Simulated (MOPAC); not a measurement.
**Run report: C2H4F2, frequency calculation (part 1 of 2)**

System: C2H4F2.
Method: PM3, closed shell (MOPAC 23.2.5).

The geometry was optimised with PM3.

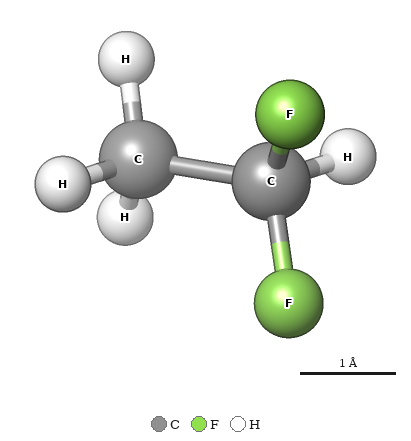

The structure as given in the input (ball-and-stick view, seen at a tilt). Bond lengths as drawn: C–C 1.53 Å, C–F 1.36 Å and C–H 1.10 to 1.11 Å.

**Input file (mol.mop)**
```
PM3 THERMO(298,398,100) FORCE AUX(PRECISION=9) THREADS=1
C2H4F2 charge 0

C     -0.006917 +1     0.815996 +1     0.032595 +1
C     -0.048004 +1    -0.717720 +1    -0.002722 +1
F      0.935188 +1    -1.277657 +1     0.747382 +1
F      0.198754 +1    -1.211694 +1    -1.242854 +1
H      0.958453 +1     1.208464 +1    -0.310409 +1
H     -0.174753 +1     1.178175 +1     1.053486 +1
H     -0.788848 +1     1.232586 +1    -0.612834 +1
H     -1.021327 +1    -1.123331 +1     0.343983 +1
```

Run on 1 thread of Arm Neoverse V1, 24 GiB of memory available, shared host.

Launched with:
```bash
mopac mol.mop
```

**The program's output**
```
MOPAC v23.2.5
PM3 CALCULATION RESULTS

 *  PM3        - The PM3 Hamiltonian to be used
 *  FORCE      - FORCE CALCULATION SPECIFIED
 *  THREADS=1  - MULTI-THREADING NOT USED
 *  AUX        - OUTPUT AUXILIARY INFORMATION
 *  THERMO     - THERMODYNAMIC QUANTITIES TO BE CALCULATED
PM3 THERMO(298,398,100) FORCE AUX(PRECISION=9) THREADS=1
 C2H4F2 charge 0

   ATOM   CHEMICAL          X               Y               Z
  NUMBER   SYMBOL      (ANGSTROMS)     (ANGSTROMS)     (ANGSTROMS)

     1       C         -0.00691700  *   0.81599600  *   0.03259500  *
     2       C         -0.04800400  *  -0.71772000  *  -0.00272200  *
     3       F          0.93518800  *  -1.27765700  *   0.74738200  *
     4       F          0.19875400  *  -1.21169400  *  -1.24285400  *
     5       H          0.95845300  *   1.20846400  *  -0.31040900  *
     6       H         -0.17475300  *   1.17817500  *   1.05348600  *
     7       H         -0.78884800  *   1.23258600  *  -0.61283400  *
     8       H         -1.02132700  *  -1.12333100  *   0.34398300  *

          CARTESIAN COORDINATES

    NO.       ATOM           X           Y           Z

     1         C         -0.0069      0.8160      0.0326
     2         C         -0.0480     -0.7177     -0.0027
     3         F          0.9352     -1.2777      0.7474
     4         F          0.1988     -1.2117     -1.2429
     5         H          0.9585      1.2085     -0.3104
     6         H         -0.1748      1.1782      1.0535
     7         H         -0.7888      1.2326     -0.6128
     8         H         -1.0213     -1.1233      0.3440

           Empirical Formula: C2 H4 F2  =     8 atoms

      MOLECULAR POINT GROUP   :   Cs

      RHF CALCULATION, NO. OF DOUBLY OCCUPIED LEVELS = 13

          HEAT OF FORMATION =    -111.960111 KCALS/MOLE

          CARTESIAN COORDINATE DERIVATIVES

   NUMBER  ATOM         X            Y            Z

     1       C     -0.000595    -0.002920    -0.002022
     2       C     -0.015121     0.003716    -0.017529
     3       F      0.034909     0.004440     0.008708
     4       F     -0.013335    -0.007322     0.025643
     5       H     -0.009182    -0.001625    -0.007687
     6       H     -0.015895    -0.011342     0.009806
     7       H      0.019509     0.006680     0.001004
     8       H     -0.000291     0.008373    -0.017923

 DIPOLE           X         Y         Z       TOTAL
 POINT-CHG.    -1.227    -0.669     1.059     1.753
 HYBRID        -0.222    -0.156     0.247     0.367
 SUM           -1.449    -0.825     1.306     2.118

          GRADIENT NORM =   0.06486

          MOLECULAR WEIGHT =   66.05

          ROTATIONAL CONSTANTS IN CM(-1)

          A =    0.33431042   B =    0.27996405   C =    0.17095311

           PRINCIPAL MOMENTS OF INERTIA IN UNITS OF 10**(-40)*GRAM-CM**2

          A =       83.7328   B =       99.9870   C =      163.7452

          ORIENTATION OF MOLECULE IN FORCE CALCULATION

    NO.       ATOM         X         Y         Z

     1          C      -1.4707   -0.1976    0.3128
     2          C       0.0640   -0.1976    0.3128
     3          F       0.5800    1.0581    0.3128
     4          F       0.5796   -0.7368   -0.8214
     5          H      -1.8808    0.3470   -0.5468
     6          H      -1.8516    0.2759    1.2250
     7          H      -1.8512   -1.2248    0.2740
     8          H       0.4875   -0.7457    1.1801

    FIRST DERIVATIVES WILL BE USED IN THE CALCULATION OF SECOND DERIVATIVES

          ESTIMATED TIME TO COMPLETE CALCULATION =        0.00 SECONDS

    FOR POINT-GROUP Cs   THERE ARE   2 UNIQUE SYMMETRY FUNCTIONS.

 STEP:   1 TIME =     0.01 SECS, INTEGRAL =      0.01 TIME LEFT: 172799.99
 STEP:   2 TIME =     0.00 SECS, INTEGRAL =      0.01 TIME LEFT: 172799.99
 STEP:   3 TIME =     0.00 SECS, INTEGRAL =      0.01 TIME LEFT: 172799.99
 STEP:   4 TIME =     0.01 SECS, INTEGRAL =      0.02 TIME LEFT: 172799.98
 STEP:   5 TIME =     0.00 SECS, INTEGRAL =      0.02 TIME LEFT: 172799.98
 STEP:   6 TIME =     0.00 SECS, INTEGRAL =      0.02 TIME LEFT: 172799.98
 STEP:   7 TIME =     0.01 SECS, INTEGRAL =      0.02 TIME LEFT: 172799.98
 STEP:   8 TIME =     0.00 SECS, INTEGRAL =      0.02 TIME LEFT: 172799.98
 STEP:   9 TIME =     0.00 SECS, INTEGRAL =      0.02 TIME LEFT: 172799.98
 STEP:  10                       INTEGRAL =      0.02 TIME LEFT: 172799.98
 STEP:  11                       INTEGRAL =      0.02 TIME LEFT: 172799.98
 STEP:  12                       INTEGRAL =      0.02 TIME LEFT: 172799.98
 STEP:  13 TIME =     0.01 SECS, INTEGRAL =      0.03 TIME LEFT: 172799.97
 STEP:  14 TIME =     0.00 SECS, INTEGRAL =      0.03 TIME LEFT: 172799.97
 STEP:  15 TIME =     0.00 SECS, INTEGRAL =      0.03 TIME LEFT: 172799.97
 STEP:  16 TIME =     0.00 SECS, INTEGRAL =      0.03 TIME LEFT: 172799.97
 STEP:  17 TIME =     0.01 SECS, INTEGRAL =      0.04 TIME LEFT: 172799.96
 STEP:  18 TIME =     0.00 SECS, INTEGRAL =      0.04 TIME LEFT: 172799.96
 STEP:  19                       INTEGRAL =      0.04 TIME LEFT: 172799.96
 STEP:  20                       INTEGRAL =      0.04 TIME LEFT: 172799.96
 STEP:  21                       INTEGRAL =      0.04 TIME LEFT: 172799.96
 STEP:  22 TIME =     0.00 SECS, INTEGRAL =      0.04 TIME LEFT: 172799.96
 STEP:  23 TIME =     0.00 SECS, INTEGRAL =      0.04 TIME LEFT: 172799.96
 STEP:  24 TIME =     0.01 SECS, INTEGRAL =      0.05 TIME LEFT: 172799.95

(To convert to Hartree/Bohr^2, multiply by (10^(-21) x N x a0^2)/(4.184 x 627.51) =  0.0642)

           FORCE MATRIX IN MILLIDYNES/ANGSTROM

                  C  1       C  2       F  3       F  4       H  5       H  6
 ------------------------------------------------------------------------------
     C    1  14.366854
     C    2   3.683670  18.099508
     F    3   0.960928   8.237170   9.883595
     F    4   0.961609   8.237430   1.565936   9.883595
     H    5   4.792096   0.504833   0.035973   0.036084   5.529234
     H    6   4.819084   0.452140   0.041064   0.065966   0.558378   5.528731
     H    7   4.819342   0.452259   0.065471   0.041113   0.559222   0.552426
     H    8   0.404044   4.294291   0.403486   0.403569   0.041744   0.022948

                  H  7       H  8
 ------------------------------
     H    7   5.528731
     H    8   0.023084   4.563625

          HEAT OF FORMATION =    -111.960111 KCALS/MOLE

          ZERO POINT ENERGY      37.580 KCAL/MOL

           NORMAL COORDINATE ANALYSIS (Total motion = 1 Angstrom)

   Root No.       1         2         3         4         5         6         7         8

                 1 A"      2 A"      1 A'      2 A'      3 A'      3 A"      4 A"      4 A'

                 173.1     410.9     491.2     582.5     959.2     986.5    1038.7    1094.9

           1    0.0000   -0.0000   -0.0999    0.0399    0.0721   -0.0000   -0.0000    0.0722
           2   -0.0029    0.0772   -0.0267    0.0113    0.0235    0.0601    0.0154   -0.0342
           3   -0.0018    0.0488    0.0422   -0.0180   -0.0372    0.0380    0.0098    0.0542
           4    0.0000    0.0000   -0.0853    0.0338   -0.0323    0.0000    0.0000   -0.0813
           5   -0.0058   -0.0531    0.0066   -0.0712    0.0053    0.0050    0.0002    0.0295
           6   -0.0037   -0.0335   -0.0105    0.1126   -0.0084    0.0032    0.0001   -0.0468
           7    0.0041   -0.0812    0.0707   -0.0280   -0.0159   -0.0131   -0.0112    0.0022
           8   -0.0075   -0.0217   -0.0595   -0.0496   -0.0259   -0.0159   -0.0421   -0.0017
           9    0.0195   -0.0016   -0.0607   -0.0670   -0.0042   -0.0024    0.0166    0.0016
          10   -0.0041    0.0813    0.0706   -0.0280   -0.0159    0.0131    0.0112    0.0022
          11    0.0144   -0.0107    0.0804    0.0818    0.0149   -0.0089   -0.0030   -0.0008
          12   -0.0151   -0.0189    0.0277    0.0161    0.0216   -0.0133   -0.0452    0.0022
          13    0.0001   -0.0001   -0.1933    0.2378   -0.1655    0.0000   -0.0000    0.3808
          14   -0.2621    0.1318   -0.0491    0.0573   -0.0315   -0.0813    0.0078    0.0371
          15   -0.1657    0.0833    0.0775   -0.0906    0.0497   -0.0514    0.0050   -0.0585
          16   -0.0034    0.1396   -0.0539   -0.0609    0.2257   -0.3324   -0.0493   -0.0617
          17    0.2705    0.1406   -0.0492    0.0593   -0.0375   -0.0783   -0.0019    0.0474
          18   -0.1450    0.0787    0.0750   -0.0880    0.0619   -0.0365   -0.0002   -0.0463
          19    0.0033   -0.1397   -0.0539   -0.0608    0.2257    0.3325    0.0493   -0.0617
          20   -0.0150    0.1314   -0.0466    0.0539   -0.0397   -0.0664   -0.0010    0.0214
          21    0.3065    0.0931    0.0766   -0.0914    0.0605   -0.0548   -0.0015   -0.0627
          22    0.0000    0.0000   -0.1566    0.0625   -0.1629    0.0001   -0.0003   -0.2305
          23   -0.0197   -0.0806   -0.0104   -0.0645   -0.0276   -0.0833    0.6596   -0.0042
          24   -0.0124   -0.0510    0.0163    0.1021    0.0435   -0.0527    0.4169    0.0065

   Root No.       9        10        11        12        13        14        15        16

                 5 A'      6 A'      7 A'      5 A"      8 A'      6 A"      9 A'     10 A'

                1117.1    1380.1    1393.3    1398.5    1476.6    1534.9    2854.1    3100.5

           1    0.0200   -0.0745    0.0053    0.0000   -0.0644    0.0000   -0.0007   -0.0008
           2    0.0046    0.0007    0.0230   -0.0370   -0.0109   -0.0254   -0.0011    0.0275
           3   -0.0073   -0.0012   -0.0364   -0.0234    0.0172   -0.0160    0.0017   -0.0436
           4   -0.0578   -0.0081   -0.0043    0.0000    0.2046   -0.0001   -0.0280   -0.0003
           5    0.0276   -0.0103   -0.0007    0.0014    0.0941    0.2545    0.0384    0.0005
           6   -0.0437    0.0163    0.0011    0.0009   -0.1487    0.1609   -0.0607   -0.0009
           7   -0.0066    0.0048    0.0004    0.0002   -0.0417   -0.0375   -0.0005   -0.0002
           8   -0.0471    0.0115    0.0012   -0.0003   -0.0902   -0.0953   -0.0020   -0.0001
           9    0.0049   -0.0003   -0.0003   -0.0003    0.0019   -0.0040    0.0004   -0.0001
          10   -0.0066    0.0048    0.0004   -0.0002   -0.0418    0.0376   -0.0005   -0.0002
          11    0.0158   -0.0047   -0.0003   -0.0004    0.0370   -0.0444    0.0005    0.0001
          12    0.0447   -0.0105   -0.0012   -0.0002    0.0823   -0.0844    0.0020    0.0001
          13    0.0665    0.2689    0.1475   -0.0002    0.1582   -0.0000    0.0001    0.1751
          14    0.0163    0.0637    0.0398    0.3608    0.0316    0.0157    0.0088   -0.2316
          15   -0.0257   -0.1006   -0.0628    0.2281   -0.0499    0.0100   -0.0139    0.3665
          16    0.0460    0.2635   -0.0901   -0.1358   -0.0042    0.1257   -0.0013   -0.0806
          17    0.0164    0.0361   -0.3535    0.1568    0.0018    0.0223   -0.0036    0.1191
          18   -0.0065    0.1005    0.1353   -0.1543    0.0236    0.0164   -0.0079    0.1836
          19    0.0460    0.2636   -0.0903    0.1358   -0.0042   -0.1257   -0.0013   -0.0804
          20   -0.0012   -0.1061    0.0293   -0.0721   -0.0222    0.0243    0.0087   -0.2170
          21   -0.0176    0.0106    0.3773    0.2079    0.0084    0.0131   -0.0001   -0.0288
          22    0.5420    0.0086    0.0052    0.0000   -0.2468    0.0001    0.3621    0.0082
          23    0.1752   -0.0077    0.0020   -0.0082    0.0015   -0.1588   -0.4299   -0.0053
          24   -0.2767    0.0122   -0.0031   -0.0052   -0.0025   -0.1004    0.6804    0.0083

   Root No.      17        18

                 7 A"     11 A'

                3104.9    3190.6

           1    0.0000   -0.0243
           2   -0.0494   -0.0004
           3   -0.0312    0.0006
           4    0.0000   -0.0011
           5   -0.0002   -0.0001
           6   -0.0001    0.0002
           7    0.0004    0.0000
           8    0.0002    0.0001
           9   -0.0001   -0.0000
          10   -0.0004    0.0000
          11    0.0000   -0.0001
          12    0.0002   -0.0001
          13    0.0000    0.1067
          14   -0.0234   -0.1631
          15   -0.0148    0.2581
          16   -0.1567    0.0977
          17    0.1846   -0.1427
          18    0.3860   -0.2753
          19    0.1564    0.0975
          20    0.4279    0.3099
          21    0.0012    0.0109
          22    0.0000   -0.0006
          23   -0.0012    0.0002
          24   -0.0008   -0.0003

           MASS-WEIGHTED COORDINATE ANALYSIS (NORMAL COORDINATES)

   Root No.       1         2         3         4         5         6         7         8

                 1 A"      2 A"      1 A'      2 A'      3 A'      3 A"      4 A"      4 A'

                 173.1     410.9     491.2     582.5     959.2     986.5    1038.7    1094.9

           1    0.0000   -0.0002   -0.3879    0.1700    0.4497   -0.0001   -0.0000    0.3733
           2   -0.0184    0.3637   -0.1037    0.0482    0.1468    0.3604    0.0636   -0.1769
           3   -0.0116    0.2298    0.1638   -0.0765   -0.2322    0.2280    0.0403    0.2799
           4    0.0000    0.0001   -0.3311    0.1438   -0.2011    0.0000    0.0000   -0.4204
           5   -0.0363   -0.2499    0.0257   -0.3029    0.0330    0.0299    0.0009    0.1527
           6   -0.0229   -0.1579   -0.0409    0.4793   -0.0523    0.0189    0.0006   -0.2418
           7    0.0321   -0.4811    0.3453   -0.1501   -0.1244   -0.0984   -0.0579    0.0140
           8   -0.0591   -0.1286   -0.2903   -0.2656   -0.2029   -0.1195   -0.2186   -0.0108
           9    0.1537   -0.0095   -0.2965   -0.3587   -0.0327   -0.0178    0.0863    0.0107
          10   -0.0321    0.4813    0.3450   -0.1501   -0.1244    0.0984    0.0580    0.0142
          11    0.1135   -0.0634    0.3926    0.4381    0.1167   -0.0672   -0.0157   -0.0051
          12   -0.1194   -0.1118    0.1352    0.0861    0.1692   -0.1004   -0.2345    0.0145
          13    0.0002   -0.0001   -0.2174    0.2933   -0.2990    0.0000   -0.0000    0.5701
          14   -0.4762    0.1797   -0.0552    0.0707   -0.0569   -0.1412    0.0093    0.0555
          15   -0.3010    0.1136    0.0871   -0.1117    0.0898   -0.0892    0.0059   -0.0875
          16   -0.0062    0.1904   -0.0606   -0.0751    0.4077   -0.5771   -0.0589   -0.0924
          17    0.4915    0.1918   -0.0554    0.0731   -0.0678   -0.1359   -0.0022    0.0710
          18   -0.2635    0.1074    0.0843   -0.1085    0.1119   -0.0634   -0.0003   -0.0693
          19    0.0060   -0.1906   -0.0606   -0.0750    0.4077    0.5773    0.0590   -0.0923
          20   -0.0272    0.1792   -0.0524    0.0665   -0.0718   -0.1152   -0.0012    0.0320
          21    0.5571    0.1270    0.0862   -0.1127    0.1093   -0.0952   -0.0018   -0.0939
          22    0.0000    0.0000   -0.1761    0.0771   -0.2942    0.0001   -0.0003   -0.3450
          23   -0.0358   -0.1100   -0.0117   -0.0795   -0.0498   -0.1446    0.7885   -0.0063
          24   -0.0226   -0.0695    0.0183    0.1259    0.0786   -0.0914    0.4984    0.0097

   Root No.       9        10        11        12        13        14        15        16

                 5 A'      6 A'      7 A'      5 A"      8 A'      6 A"      9 A'     10 A'

                1117.1    1380.1    1393.3    1398.5    1476.6    1534.9    2854.1    3100.5
```

The MOPAC run behind this (8 atoms in its input) took 0.08 s of wall time on one thread of Arm Neoverse V1. The machine was shared with other jobs, which can slow a run.
